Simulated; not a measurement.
# How CdTe (F-43m) expands on warming

Wanted: α(T), C_P(T) and B(T) of CdTe in the quasi-harmonic approximation.

Program: an electronic-structure code. Level of theory: DFT RPBE, scalar-relativistic, plane waves, PAW. Results are calculated unless marked as measured.

The database entry behind the starting cell differs from later determinations by our own check (an axis about 1.1 % short against later determinations), so it need not match the best structure at ambient conditions.

## Step 1: Starting point

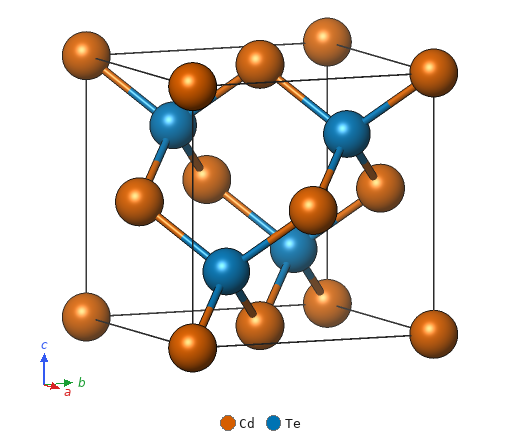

Start, viewed slightly off an axis; cadmium orange, tellurium blue. This picture shows the conventional cell, with its axes. Bonds to atoms that aren't drawn are left out. Some periodic images of atoms are drawn too.

Coordinates:

```cif
data_structure
_symmetry_space_group_name_H-M 'P 1'
_symmetry_Int_Tables_number 1
_cell_length_a 4.5326
_cell_length_b 4.5326
_cell_length_c 4.5326
_cell_angle_alpha 60.000
_cell_angle_beta 60.000
_cell_angle_gamma 60.000
_cell_volume 65.84
loop_
_atom_site_label
_atom_site_type_symbol
_atom_site_fract_x
_atom_site_fract_y
_atom_site_fract_z
_atom_site_occupancy
Cd1 Cd 0.00000 0.00000 0.00000 1
Te2 Te 0.25000 0.25000 0.25000 1
```

## Step 2: A first coarse run

Before spending time, one coarse run tells the gap and the pressure of the starting cell.

The input, input.yaml:

```yaml
crystal:
  lattice:
    - [0.0, 3.205, 3.205]
    - [3.205, 0.0, 3.205]
    - [3.205, 3.205, 0.0]
  atoms:
    - { symbol: Cd, position: [0.0, 0.0, 0.0] }
    - { symbol: Te, position: [0.25, 0.25, 0.25] }
kpoints:
  mp_grid: { grid: [6, 6, 6] }
hamiltonian:
  xc: rpbe
scf:
  occupations: { method: gaussian, width: 0.1 }
output:
  forces: true
  stress: true
  eigenvalues: true
```

Run with:

```bash
$ dft run input.yaml --threads 4 --pin off --max-ram 8192MiB --backend cpu --events-out ev --progress --plain --runs-dir out
```

Numbers of over 12 decimals in the logs are rounded to 6 here.

The log of the run:

```text
Engine: dft, aarch64-unknown-linux-gnu
Pseudopotentials: kind: paw
Pseudopotential: Cd, paw, valence charge 20, recommended cutoff 420 eV (normal), Cd.paw
Pseudopotential: Te, paw, valence charge 16, recommended cutoff 420 eV (normal), Te.paw
Functional definition: RPBE
  parameter kappa = 0.804
  parameter beta = 0.066725
  exchange = rpbe_x(kappa = kappa, mu = beta*pi^2/3)
  correlation = pbe_c(beta = beta)
Crystal: 2 atoms, lattice volume = 65.844 Å³
Basis set: ecut = 420 eV, 1243 PW (Γ), exchange–correlation on 64×64×64 points (8 copies of the dense FFT grid, shifted against one another)
Bands: 22, of which v1, the nominal top of the filled ones, is band 18 counted from 1 (17 counted from 0)
Symmetry: 24 space group operations
Space group: F-43m (ITA 216), of the structure as read, at distance tolerance 4.0e-5 Å
k-points: 16 of 216 (time reversal used)
Non-local potential: Cd, projectors of the file, l = 0: 3, l = 1: 2, l = 2: 2, l = 3: 1
Non-local potential: Te, projectors of the file, l = 0: 2, l = 1: 2, l = 2: 2, l = 3: 2
PAW form: soft (Blöchl's): semilocal exchange-correlation on the pseudo side does not see the compensation charge
PAW frozen core: Cd, regenerated for the run's functional, and the local potential with it (the file was generated under x = pbe(κ = 0.804, μ = 0.219515), c = pbe(β = 0.066725))
PAW frozen core: Te, regenerated for the run's functional, and the local potential with it (the file was generated under x = pbe(κ = 0.804, μ = 0.219515), c = pbe(β = 0.066725))
PAW one-centre angular grid: Cd, 590 points (default); XC on 64 Gauss nodes
PAW one-centre angular grid: Te, 590 points (default); XC on 64 Gauss nodes
Initial density: superposition of atomic densities (neutral atoms: chi_scale 0, normalization atom), corrected by the library's trained network
Initial wavefunctions: pseudopotential atomic-orbital guess
Functional: x = rpbe, c = pbe(β = 0.066725)
SCF iter   1: F=—  HF=-15252.390435 eV  |F-HF|=—  |Δ(HF+E_count)|=         —  Δρ=2.65e-3  dr2=3.56e-3  ethr=1.77e-3  ⟨swp⟩=5.9  Hψ=1641  notcnv=0
preconditioner: auto → none  [insulator: Δε(μ)=1.010 eV  Ē_g=11.669 eV  σ=0.100 eV  W_gap=1.00  n_scr=14 (ndim 8)  ℏωp=19.4 eV  f_vac=0.179  D(μ)=0.00/eV (n_scr^D=0)  ε∞_Penn≈3.8]
SCF iter   2: F=—  HF=-15252.389734 eV  |F-HF|=—  |Δ(HF+E_count)|=   7.01e-4  Δρ=1.00e-3  dr2=4.49e-4  ethr=9.88e-6  ⟨swp⟩=2.0  Hψ=754  notcnv=0
SCF iter   3: F=—  HF=-15252.389662 eV  |F-HF|=—  |Δ(HF+E_count)|=   7.15e-5  Δρ=3.80e-4  dr2=4.06e-5  ethr=1.25e-6  ⟨swp⟩=2.1  Hψ=569  notcnv=0
SCF iter   4: F=—  HF=-15252.389717 eV  |F-HF|=—  |Δ(HF+E_count)|=   5.42e-5  Δρ=8.14e-5  dr2=3.56e-6  ethr=1.13e-7  ⟨swp⟩=2.0  Hψ=496  notcnv=0
iter 5 did not close the SCF: its close was put off for the readings that it lacked (scf_convergence_deferred on its scf_iter line)
SCF iter   5: F=-15252.389720 eV  HF=-15252.389720 eV  |F-HF|=2.75e-7  |Δ(HF+E_count)|=   3.24e-6  Δρ=1.36e-5  dr2=9.67e-8  ethr=9.88e-9  ⟨swp⟩=2.0  Hψ=496  notcnv=0
SCF iter   6: F=-15252.389720 eV  HF=-15252.389720 eV  |F-HF|=2.66e-8  |Δ(HF+E_count)|=   3.08e-7  Δρ=3.48e-6  dr2=5.07e-9  ethr=2.69e-10  ⟨swp⟩=3.2  Hψ=1411  notcnv=0
SCF 1 converged in 6 iterations: F = -15252.389720 eV  dr2 = 5.07e-9
  greatest PAW one-centre occupation: 1.000 electrons in one spin orbital (limit 2), on the Cd atom at site 0 (counted from 0), in its partial waves of l = 0
SCF converged after 6 iterations
Free energy (F): -15252.389720 eV
Harris-Foulkes:  -15252.389720 eV  (|F-HF|=2.66e-8)
Internal energy: -15252.389720 eV  (E = F + TS)
E sigma→0 (E₀):  -15252.389720 eV
Fermi energy:    8.572535 eV
--- Per-component energies (eV) ---
  E_band       = -771.636271
  E_kinetic    = 686.329514
  E_local      = -5346.860481  (includes V_loc(G=0)·N_el)
  E_nonlocal   = -278.785216
  E_hartree    = 2706.723280
  E_xc         = -302.125122
  E_vxc        = -326.412924  (∫ρ·V_xc dr)
  E_paw        = -8762.775030  (= ΣΔE_a)
  E_vpaw       = -919.351192  (= ΣTr[D̂ρ^β])
  E_aug_tail   = -0.000199  (compensation charges beyond the density's cutoff)
  E_ewald      = -3954.745301
  E_core_change = -0.151164  (= ΣΔE_core)
  E_smearing   = -0.000000  (= −TS)
  E_closure    = 0.000000  (closes the sum)
  Σ components = -15252.389720   (vs F -15252.389720, Δ=0.00e0)
--- Forces (eV/Å), atoms counted from 1 ---
  atom   1  Cd     0.00000000    -0.00000000     0.00000000
  atom   2  Te    -0.00000000     0.00000000     0.00000000
  max |Σ_I F_I| component: 1.27e-16 eV/Å
--- Stress (GPa, compression-positive) ---
        6.008919      -0.000000      -0.000000
       -0.000000       6.008919       0.000000
       -0.000000       0.000000       6.008919
  P = ⅓ Tr σ = 6.0089 GPa (60.089 kbar)
--- Band table (eV; the first three rows and the last of 16) ---
  k-point 0: bands = [... 14 lower, -0.0649, 8.0549, 8.0549, 8.0549, 9.0796, 12.7074, 12.7074, 12.7074]
  k-point 1: bands = [... 14 lower, -0.0662, 6.3218, 7.8140, 7.8140, 10.1038, 12.9129, 13.0593, 13.0593]
  k-point 2: bands = [... 14 lower, 0.0428, 4.3943, 7.4123, 7.4123, 10.1387, 13.3538, 13.3538, 14.5679]
  k-point 15: bands = [... 14 lower, 0.5446, 3.7222, 5.7490, 5.8367, 11.8969, 11.9603, 14.9167, 15.2182]
```

Wall time 1.2 s (4 threads of Arm Neoverse V2, shared host); peak memory 0.34 GiB.

This step gave:

```yaml
pressure: 6.009 GPa
gap_on_the_k_mesh: 1.025 eV
volume_per_atom: 32.92 Å³
```

The start is under 6.0 GPa at this level and looks like an insulator or semiconductor on this mesh.

## Step 3: Relaxation

The vibrations must be taken about the equilibrium of this functional, not about the starting cell, so the structure is relaxed.

input.yaml, the sections that differ from step 2:

```yaml
kpoints:
  mp_grid: { grid: [8, 8, 8] }
scf:
  occupations: { method: gaussian, width: 0.02 }
relax:
  adjacent_minimum: "off"
  f_tol: 0.005
  max_steps: 80
  cell: { stress_tol: 0.05 }
# crystal, hamiltonian, output: as in step 2
```

The log of the run:

```text
[...]
Crystal: 2 atoms, lattice volume = 65.844 Å³
Basis set: ecut = 420 eV, 1243 PW (Γ), exchange–correlation on 64×64×64 points (8 copies of the dense FFT grid, shifted against one another)
Bands: 22, of which v1, the nominal top of the filled ones, is band 18 counted from 1 (17 counted from 0)
Symmetry: 24 space group operations
[...]
k-points: 29 of 512 (time reversal used)
[...]
SCF iter   1: F=—  HF=-15252.395436 eV  |F-HF|=—  |Δ(HF+E_count)|=         —  Δρ=2.64e-3  dr2=3.67e-3  ethr=1.77e-3  ⟨swp⟩=6.3  Hψ=3074  notcnv=0
[...]
SCF iter   6: F=-15252.394656 eV  HF=-15252.394656 eV  |F-HF|=3.14e-8  |Δ(HF+E_count)|=   3.52e-7  Δρ=3.36e-6  dr2=4.72e-9  ethr=2.41e-10  ⟨swp⟩=3.0  Hψ=2422  notcnv=0
SCF 1 converged in 6 iterations: F = -15252.394656 eV  dr2 = 4.72e-9
[...]
relax step   1: F+E_penalty+E_count = -15252.39465582 eV  Δ(F+E_penalty+E_count) = +0.000e0 eV  max|allowed force component| = 9.714e-17 eV/Å  Δτ_max = 0.0000 Å  P = +5.989 GPa  Ω = 65.844 Å³  (6 SCF iters, dr2 threshold 1.00e-7 eV, accepted)
Crystal: 2 atoms, lattice volume = 75.950 Å³
Basis set: ecut = 420 eV, 1459 PW (Γ), exchange–correlation on 64×64×64 points (8 copies of the dense FFT grid, shifted against one another)
[...]
iter 1 solved again at ethr=1.43e-5 eV; its pass at ethr=3.10e-3 eV (dr2=5.15e-3 eV) is discarded
[...]
SCF iter   6: F=-15252.555819 eV  HF=-15252.555818 eV  |F-HF|=2.42e-7  |Δ(HF+E_count)|=   4.00e-6  Δρ=6.73e-6  dr2=3.87e-8  ethr=5.56e-10  ⟨swp⟩=7.2  Hψ=2977  notcnv=0
SCF 2 converged in 6 iterations: F = -15252.555819 eV  dr2 = 3.87e-8
relax step   2: F+E_penalty+E_count = -15252.55581868 eV  Δ(F+E_penalty+E_count) = -1.612e-1 eV  max|allowed force component| = 3.238e-17 eV/Å  Δτ_max = 0.0000 Å  P = -0.039 GPa  Ω = 75.950 Å³  energy of the carried Pulay correction = -2.253e-3 eV  (6 SCF iters, dr2 threshold 2.00e-7 eV, accepted)
[...]
SCF iter   7: F=-15252.557581 eV  HF=-15252.557581 eV  |F-HF|=3.31e-10  |Δ(HF+E_count)|=  7.02e-10  Δρ=1.19e-7  dr2=5.77e-12  ethr=1.00e-12  ⟨swp⟩=7.0  Hψ=2960  notcnv=0
SCF 3 converged in 7 iterations: F = -15252.557581 eV  dr2 = 5.77e-12
relax step   3: F+E_penalty+E_count = -15252.55758104 eV  Δ(F+E_penalty+E_count) = -1.762e-3 eV  max|allowed force component| = 2.197e-17 eV/Å  Δτ_max = 0.0000 Å  P = -0.050 GPa  Ω = 75.950 Å³  stress off target by 4.97e-2 GPa  SCF on the basis re-selected at this cell (its energy is not comparable with the rows above)  (7 SCF iters)
basis re-selected at this cell: Δ(F+E_penalty+E_count) = -1.762e-3 eV, ΔP = -0.011 GPa vs the last step (what re-selecting the basis moved, of the pressure what is left beyond the Pulay correction that the steps carried, after the strain that the cell walked since its last selection, with what the two solves' SCF thresholds leave and, on support functions, any second-order correction that the steps lacked; it is no m [...]
SCF converged after 7 iterations
Free energy (F): -15252.557581 eV
[...]
Internal energy: -15252.557581 eV  (E = F + TS)
E sigma→0 (E₀):  -15252.557581 eV
Fermi energy:    6.422699 eV
[...]
--- Stress (GPa, compression-positive) ---
       -0.049732      -0.000000      -0.000000
       -0.000000      -0.049732       0.000000
       -0.000000       0.000000      -0.049732
  P = ⅓ Tr σ = -0.0497 GPa (-0.497 kbar)
--- Band table (eV; the first three rows and the last of 29) ---
  k-point 0: bands = [... 14 lower, -1.6672, 6.1227, 6.1227, 6.1227, 6.7219, 10.8591, 10.8591, 10.8591]
  k-point 1: bands = [... 14 lower, -1.6676, 5.0169, 6.0160, 6.0160, 7.5825, 10.8270, 11.0392, 11.0392]
  k-point 2: bands = [... 14 lower, -1.6670, 3.7252, 5.7850, 5.7850, 8.0202, 11.3462, 11.3462, 11.4322]
  k-point 28: bands = [... 14 lower, -1.2302, 2.4772, 4.2445, 4.3903, 10.0330, 10.9886, 11.6613, 12.6277]
--- Relaxed structure (2 steps of the walk, 2 accepted, 1 SCFs on fresh bases) ---
  F+E_penalty+E_count = -15252.55758104 eV   max|allowed force component| = 2.197e-17 eV/Å   (the final SCF, on the basis selected at the relaxed cell)
  cell:  # Å, volume = 75.9504 Å³
    - [0, 3.361244, 3.361244]
    - [3.361244, 0, 3.361244]
    - [3.361244, 3.361244, 0]
  atoms:
    - { symbol: Cd, position: [0, 0, 0] }
    - { symbol: Te, position: [0.25, 0.25, 0.25] }
```

The job ended after 4.6 s (4 threads; peak memory 0.42 GiB; 15 s of CPU time).

Relaxation path:

```csv
step,energy less that of the first step (eV),largest force component (eV/Å),pressure (GPa),volume (Å³)
1,0.0000,0.0000,5.99,65.84
2,-0.1612,0.0000,-0.04,75.95
3*,-0.1629,0.0000,-0.05,75.95
```

Relaxation steps marked * repeat the geometry before them on a plane-wave basis chosen anew for their cell, so energy and pressure can jump there.

Forces are held to the 24 operations that the run works with; a distortion that breaks them can't arise in this run.

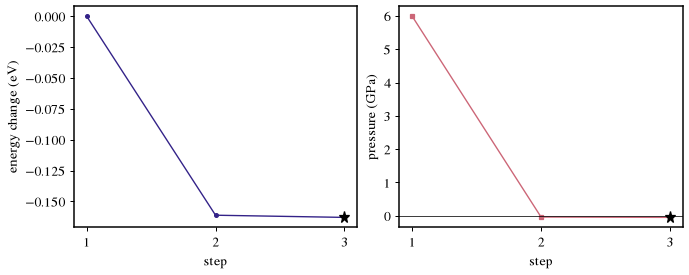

Energy and pressure along the relaxation. Stars mark steps on a basis chosen anew.

```csv
"conventional cell, symmetrised",before,after,change
a (Å),6.410,6.722,+4.9 %
b (Å),6.410,6.722,+4.9 %
c (Å),6.410,6.722,+4.9 %
volume (Å³/atom),32.92,37.98,+15.3 %
```

Final coordinates:

```
Cd Te
1.0
     0.00000    3.36124    3.36124
     3.36124    0.00000    3.36124
     3.36124    3.36124    0.00000
Cd Te
1 1
Direct
  0.00000 0.00000 0.00000
  0.25000 0.25000 0.25000
```

This step gave:

| Quantity | Value |
| --- | --- |
| pressure | -0.04973 GPa |
| gap on the k-mesh | 0.5992 eV |
| volume per atom | 37.98 Å³ |

The relaxation ends with a pressure of -0.05 GPa.

## Step 4: A second relaxation

The relaxation is run once more from where the first one ended, as the script does after a large change of volume or of the gap, with mesh and occupations reviewed.

input.yaml, the sections that differ from step 3:

```yaml
crystal:
  lattice:
    - [0.0, 3.36124375, 3.36124375]
    - [3.36124375, 0.0, 3.36124375]
    - [3.36124375, 3.36124375, 0.0]
  atoms:
    - { symbol: Cd, position: [0.0, 0.0, 0.0] }
    - { symbol: Te, position: [0.25, 0.25, 0.25] }
kpoints:
  mp_grid: { grid: [10, 10, 10] }
# hamiltonian, scf, output, relax: as in step 3
```

The log of the run:

```text
[...]
Crystal: 2 atoms, lattice volume = 75.950 Å³
Basis set: ecut = 420 eV, 1459 PW (Γ), exchange–correlation on 64×64×64 points (8 copies of the dense FFT grid, shifted against one another)
Bands: 22, of which v1, the nominal top of the filled ones, is band 18 counted from 1 (17 counted from 0)
Symmetry: 24 space group operations
[...]
k-points: 47 of 1000 (time reversal used)
[...]
k-point 46: bands = [... 14 lower, -1.2346, 2.4652, 4.2791, 4.4106, 9.8850, 10.5495, 12.1774, 12.8168]
--- Relaxed structure (1 steps of the walk, 1 accepted, 1 SCFs on fresh bases) ---
[...]
cell:  # Å, volume = 75.9504 Å³
    - [0.0, 3.36124375, 3.36124375]
    - [3.36124375, 0.0, 3.36124375]
    - [3.36124375, 3.36124375, 0.0]
  atoms:
    - { symbol: Cd, position: [0.0, 0.0, 0.0] }
    - { symbol: Te, position: [0.25, 0.25, 0.25] }
[key lines of the parts left out:]
SCF converged after 5 iterations
Free energy (F): -15252.558194 eV
Fermi energy:    6.422311 eV
P = ⅓ Tr σ = -0.0496 GPa (-0.496 kbar)
```

It took 4.5 s on 4 threads; peak memory 0.45 GiB.

Little changed from the start: no atom moved by 0.005 Å and no cell edge by 0.1 %.

This step gave:

```
pressure          : -0.04964 GPa
gap on the k-mesh : 0.5995 eV
```

## Step 5: Relaxing to small residual forces and stress

The relaxation is repeated with tighter thresholds on force and stress, since phonons are sensitive to what is left; a change of mesh or smearing in the input moves the cell too.

input.yaml, the sections that differ from step 4:

```yaml
scf:
  occupations: { method: fixed }
relax:
  adjacent_minimum: "off"
  f_tol: 0.001
  max_steps: 60
  cell: { stress_tol: 0.01 }
# crystal, kpoints, hamiltonian, output: as in step 4
```

The log of the run:

```text
[...]
Crystal: 2 atoms, lattice volume = 75.950 Å³
Basis set: ecut = 420 eV, 1459 PW (Γ), exchange–correlation on 64×64×64 points (8 copies of the dense FFT grid, shifted against one another)
Bands: 22, of which v1, the nominal top of the filled ones, is band 18 counted from 1 (17 counted from 0)
Symmetry: 24 space group operations
[...]
k-points: 47 of 1000 (time reversal used)
[...]
k-point 46: bands = [... 14 lower, -1.2129, 2.4802, 4.2957, 4.4270, 9.9134, 10.5715, 12.2032, 12.8402]
--- Relaxed structure (2 steps of the walk, 2 accepted, 1 SCFs on fresh bases) ---
[...]
cell:  # Å, volume = 75.8115 Å³
    - [0, 3.359194, 3.359194]
    - [3.359194, 0, 3.359194]
    - [3.359194, 3.359194, 0]
  atoms:
    - { symbol: Cd, position: [0, 0, 0] }
    - { symbol: Te, position: [0.250000, 0.250000, 0.250000] }
[key lines of the parts left out:]
SCF converged after 6 iterations
Free energy (F): -15252.558213 eV
Fermi energy:    6.144881 eV
P = ⅓ Tr σ = 0.0056 GPa (0.056 kbar)
```

It took 6.8 s on 4 threads; peak memory 0.44 GiB.

Little changed from the start: no atom moved by 0.005 Å and no cell edge by 0.1 %.

This step gave:

* pressure: 0.005603 GPa
* gap on the k-mesh: 0.6047 eV
* volume per atom: 37.91 Å³

The residual pressure is 0.0056 GPa, small enough for phonons.

(Continued in part 2 of 2.)

[Logs are printed without paths, hosts, clocks, repeated set-up lines and the standing remarks that a program may print on its own settings, such as how far it seeks lower states.]

[Hosts, paths, dates, database ids (printed as entryN), source tags and the programs' standing remarks are cut or masked in the printed files.]

[A step with changed settings may run another functional than the one named; its input shows which.]
